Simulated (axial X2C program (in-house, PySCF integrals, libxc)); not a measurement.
## Relativistic diatomic calculation for PdSi⁻

System: PdSi⁻, single determinant with Ω = 1/2.
Method: PBE0, two-component X2C with atomic mean-field Coulomb and Gaunt terms, Pd dyall-acv3z, Si dyall-av3z (cores contracted) (axial X2C program (in-house, PySCF integrals, libxc)).

Input file:
```
{"zs": [46, 14], "q": -1, "bas": ["dyall-acv3z", "dyall-av3z"], "levels": ["PBE0", "HF", "BP86"], "cc": true, "r0": 2.36, "thr": -2.0, "nmax": 90, "npts": 10, "nst": 2, "ntry": 6}
```

The line is the task of a batch: nuclear charges, charge, bases, the levels to run, a first guess of the distance and further settings. This report covers PBE0 with spin-orbit coupling. The log is that of the reference distance 2.154 Å, started from orbitals converged before.

The run was one of a batch that the task file lists, launched with:
```bash
python <driver script> task.json out
```

Output:
```
two-component X2C + atomic mean field  PBE0
basis functions 221  fitting functions 1082  grid points 5077
iter        total energy     max residual
   1      -5332.908762360     7.84e-05
   2      -5332.908762382     2.09e-05
   3      -5332.908762401     6.02e-05
   4      -5332.908762411     3.77e-05
   5      -5332.908762415     6.50e-06
converged
one-electron -7682.16503841  Coulomb 2359.55422669  exact exchange -40.77133932  xc functional -125.08296041  nuclear repulsion 158.21268516  atomic mean-field constant -2.65633613
```

The points of the curve:

```tsv
R (Å)	E (hartree)	dipole (D; origin at the first atom, positive when the second is positive)	highest filled (eV)	lowest empty (eV)
2.025	−5332.904032	−5.05	0.40	1.80
2.089	−5332.907849	−5.30	0.36	1.80
2.154	−5332.908762	−5.53	0.31	1.80
2.229	−5332.907135	−5.78	0.26	1.80
2.305	−5332.903477	−6.01	0.20	1.78
```

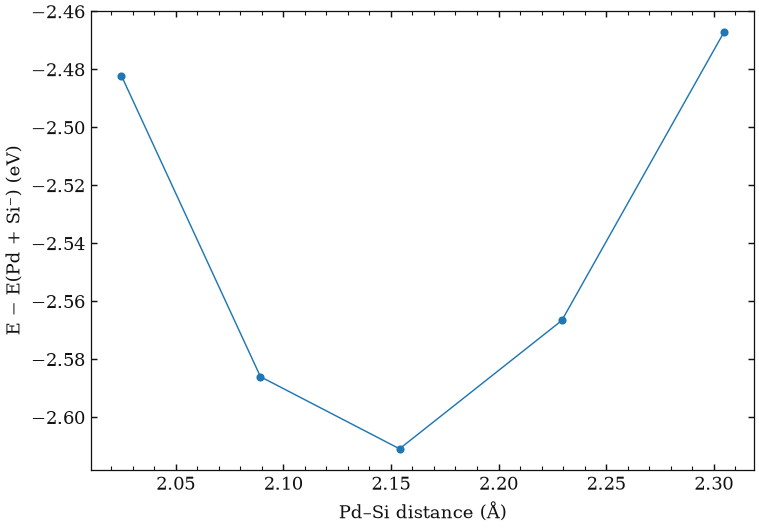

*Energy at 5 bond lengths, for one set of occupations held fixed; the line joins the points.*

A polynomial of degree 3 through 5 points gives rₑ = 2.146 Å, ωₑ = 422.6 cm⁻¹ and Bₑ = 0.1654 cm⁻¹. The minimum lies 2.61 eV below Pd + Si⁻, each computed as one determinant at the same level.

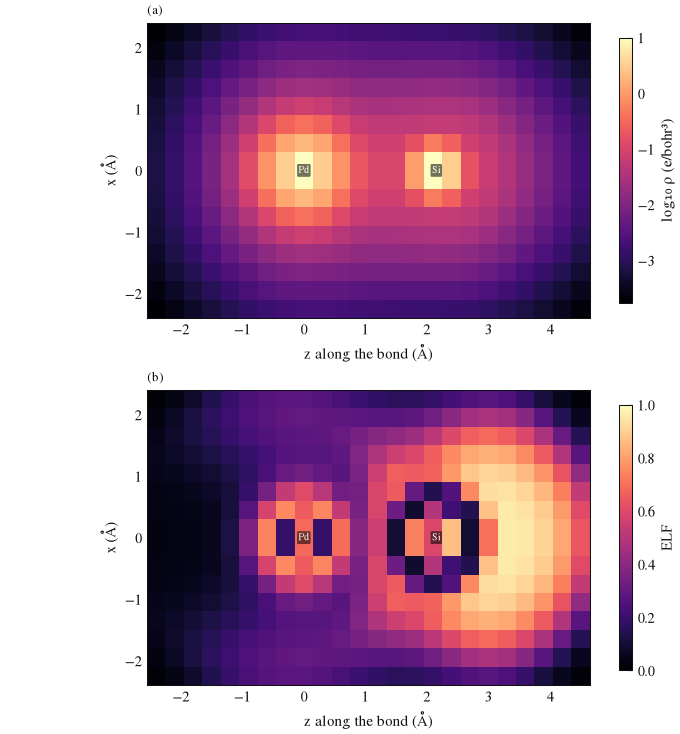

*(a) electron density on a logarithmic scale; (b) electron localisation function, in a plane that holds the axis, at 2.15 Å, on points 0.3 Å apart (one half computed, the other mirrored); the structure near the nuclei is finer than these points.*

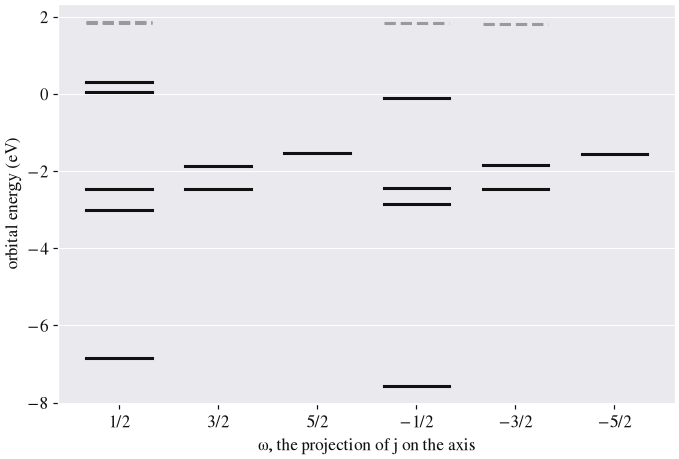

*Orbital energies near the frontier at 2.15 Å, filled (solid) and empty (dashed).*

The highest filled spinor (1/2; 62 % Si p, 17 % Pd p) lies at 0.31 eV, the lowest empty one (−3/2; 78 % Pd p, 16 % Si p) at 1.80 eV. A filled level above zero is held only by the finite basis .

Results in brief:

```tsv
quantity	value
outcome	converged; a filled level lies above zero
bond length rₑ	2.146 Å
ωₑ	422.6 cm⁻¹
energy at the minimum	−5332.90878 hartree
depth below the fragments	2.61 eV
hardware	1 thread of Arm Neoverse V1, 24 GiB of memory available, shared host
wall time	21 s
peak memory	1 GiB
```

Remarks:

The highest filled level (PBE0, up to 0.40 eV) lies above zero. That is common for anions, where the functional's self-interaction leaves the outer electrons unbound; only the finite basis holds them, so such levels depend on it. Caveats: 5 of the 10 points asked for were kept.
